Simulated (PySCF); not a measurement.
**One shape, several levels: C2H8BS− (SMILES [BH3-]SCC)**

Aim: a comparison of 3 runs (HF/3-21G, B3LYP/6-31G*, CCSD/pcseg-1) of C2H8BS−. The job is set up through a Python script.

The results are computed with PySCF 2.14.0.

### Step 1. The structure to begin with

C2H8BS−: 12 atoms, total charge -1, spin state singlet. As SMILES, `[BH3-]SCC`. The coordinates come from a GFN2-xTB relaxation. This is one conformer, not always the lowest.

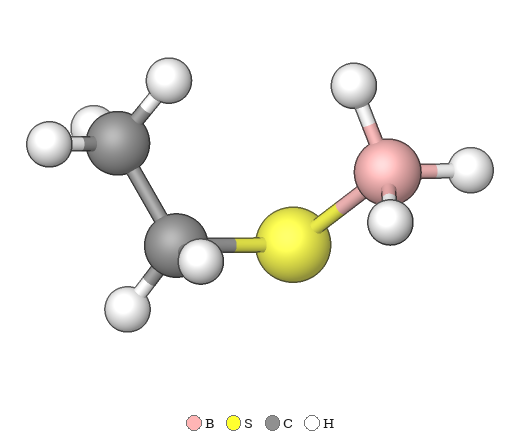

Viewed from a chosen angle; boron pink, sulfur yellow, carbon grey, hydrogen white.

### Step 2. Energy and forces at HF/3-21G (run 1)

run.py

```python
from pyscf import gto

mol = gto.M(
    atom=[
    ('B', (0.326050, 1.938020, -0.007080)),
    ('S', (-0.104880, 0.639300, 1.386610)),
    ('C', (-0.772580, -0.707000, 0.348390)),
    ('C', (0.327720, -1.556550, -0.264210)),
    ('H', (-0.701830, 2.156840, -0.609100)),
    ('H', (0.734960, 2.917290, 0.558820)),
    ('H', (1.171910, 1.451300, -0.724710)),
    ('H', (-1.418110, -1.315970, 0.987030)),
    ('H', (-1.377680, -0.242500, -0.434010)),
    ('H', (0.979910, -0.922670, -0.861250)),
    ('H', (0.922360, -2.017200, 0.522860)),
    ('H', (-0.087840, -2.340880, -0.903350)),
],
    basis='3-21g',
    max_memory=1860,
    verbose=4,
    charge=-1,
)

calc0 = mol.RHF()
calc0.conv_tol = 1e-10
calc0.kernel()
if not calc0.converged:
    calc0 = calc0.newton().run(calc0.mo_coeff, calc0.mo_occ)

energy = calc0.e_tot
print(f'total energy: {energy:.8f} hartree')
grad = calc0.nuc_grad_method().kernel()
dip = calc0.dip_moment()
pop, q = calc0.mulliken_pop()
```

On the command line:

```console
$ OMP_NUM_THREADS=1 python run.py
```

The log of the run:

```text
PySCF version 2.14.0

[... 66 lines left out ...]
converged SCF energy = -500.070427534524
total energy: -500.07042753 hartree
[... 12 lines left out ...]
WARN: System has nonzero charge -1; the dipole moment is origin-dependent.
[... 2 lines left out ...]
Dipole moment(X, Y, Z, Debye): -0.89665, -6.58800, -3.04812
[... 69 lines left out ...]
charge of   11H =      0.13827
```

Run time: 1.6 s. Hardware: 1 thread of Arm Neoverse V2, shared host; peak memory 0.13 GiB.

### Step 3. Energy and gradient at B3LYP/6-31G(d) (Cartesian functions) (run 2)

start.xyz

```xyz
12

B      0.326050     1.938020    -0.007080
S     -0.104880     0.639300     1.386610
C     -0.772580    -0.707000     0.348390
C      0.327720    -1.556550    -0.264210
H     -0.701830     2.156840    -0.609100
H      0.734960     2.917290     0.558820
H      1.171910     1.451300    -0.724710
H     -1.418110    -1.315970     0.987030
H     -1.377680    -0.242500    -0.434010
H      0.979910    -0.922670    -0.861250
H      0.922360    -2.017200     0.522860
H     -0.087840    -2.340880    -0.903350
```

run.py

```python
from pyscf import gto, dft

mol = gto.Mole()
mol.atom = 'start.xyz'
mol.max_memory = 1860
mol.cart = True
mol.charge = -1
mol.verbose = 4
mol.spin = 0
mol.basis = '6-31g*'
mol.build()

calc0 = dft.RKS(mol)
calc0.xc = 'b3lyp'
calc0.conv_tol = 1e-10
calc0.grids.level = 5
calc0.kernel()
if not calc0.converged:
    calc0 = calc0.newton().run(calc0.mo_coeff, calc0.mo_occ)

e_final = calc0.e_tot
print('E = %.10f Eh' % e_final)
grad = calc0.nuc_grad_method().kernel()
dip = calc0.dip_moment()
pop, q = calc0.mulliken_pop()
```

On the command line:

```console
$ OMP_NUM_THREADS=1 python run.py
```

The log of the run:

```text
PySCF version 2.14.0

[... 81 lines left out ...]
converged SCF energy = -504.114727692028
[... 14 lines left out ...]
WARN: System has nonzero charge -1; the dipole moment is origin-dependent.
[... 2 lines left out ...]
Dipole moment(X, Y, Z, Debye): -0.92282, -6.43541, -2.71728
[... 93 lines left out ...]
charge of   11H =      0.07440
```

It took 29 s on 1 thread of Arm Neoverse V2, shared host; peak memory 0.81 GiB.

### Step 4. The energy at CCSD/pcseg-1 (run 3)

calc.py

```python
from pyscf import gto, cc

mol = gto.Mole()
mol.atom = '''
B    0.326050   1.938020  -0.007080
S   -0.104880   0.639300   1.386610
C   -0.772580  -0.707000   0.348390
C    0.327720  -1.556550  -0.264210
H   -0.701830   2.156840  -0.609100
H    0.734960   2.917290   0.558820
H    1.171910   1.451300  -0.724710
H   -1.418110  -1.315970   0.987030
H   -1.377680  -0.242500  -0.434010
H    0.979910  -0.922670  -0.861250
H    0.922360  -2.017200   0.522860
H   -0.087840  -2.340880  -0.903350
'''
mol.basis = 'pcseg-1'
mol.verbose = 3
mol.charge = -1
mol.max_memory = 1860
mol.build()

mf = mol.RHF()
mf.conv_tol = 1e-10
mf.kernel()
if not mf.converged:
    mf = mf.newton().run(mf.mo_coeff, mf.mo_occ)

mycc = cc.CCSD(mf, frozen=8)
mycc.kernel()
e_tot = mycc.e_tot
print('E(%s) = %.9f' % ('CCSD', e_tot))
mf.analyze()
```

On the command line:

```console
$ OMP_NUM_THREADS=1 python calc.py
```

The log of the run:

```text
converged SCF energy = -502.564004323463
[... 17 lines left out ...]
MO #15  energy= -0.372260317813181 occ= 2
[... 16 lines left out ...]
MO #32  energy= 0.511740109567906  occ= 0
[... 16 lines left out ...]
MO #49  energy= 1.06088850956824   occ= 0
[... 16 lines left out ...]
MO #66  energy= 2.021543819484     occ= 0
[... 16 lines left out ...]
MO #83  energy= 2.76407057458737   occ= 0
[... 16 lines left out ...]
MO #100 energy= 3.85558423919612   occ= 0
[... 14 lines left out ...]
WARN: System has nonzero charge -1; the dipole moment is origin-dependent.
Location of origin: [0. 0. 0.]

Dipole moment(X, Y, Z, Debye): -0.96288, -6.76911, -2.80975
```

It took 28 s on 1 thread of Arm Neoverse V2, shared host; peak memory 0.65 GiB.

### Step 5. Overview of the runs

```csv
run,level,Cartesian functions,integration grid,energy (Eh),HOMO energy (eV),LUMO energy (eV),HOMO–LUMO gap (eV),wall time
1,HF/3-21G,no,–,-500.070428,-3.18,11.15,14.33,1.6 s
2,B3LYP/6-31G* (Cartesian functions),yes,5,-504.114728,-0.03,6.66,6.68,29 s
3,CCSD/pcseg-1,no,–,-503.158646,-3.44,8.25,11.70,28 s
```

### Step 6. What came out

| quantity | value |
| --- | --- |
| run 3: total energy | -503.15865 Eh |
| run 3: HOMO energy (Hartree–Fock orbitals) | -3.44 eV |
| run 3: LUMO energy (Hartree–Fock orbitals) | 8.25 eV |
| run 3: HOMO–LUMO gap (to an unbound level, set by the basis) | 11.70 eV |
| run 3: correlation energy (8 core orbitals frozen) | -594.6 mEh |
| run 3: T1 diagnostic | 0.008 |

All runs together took 58 s, the longest 29 s.
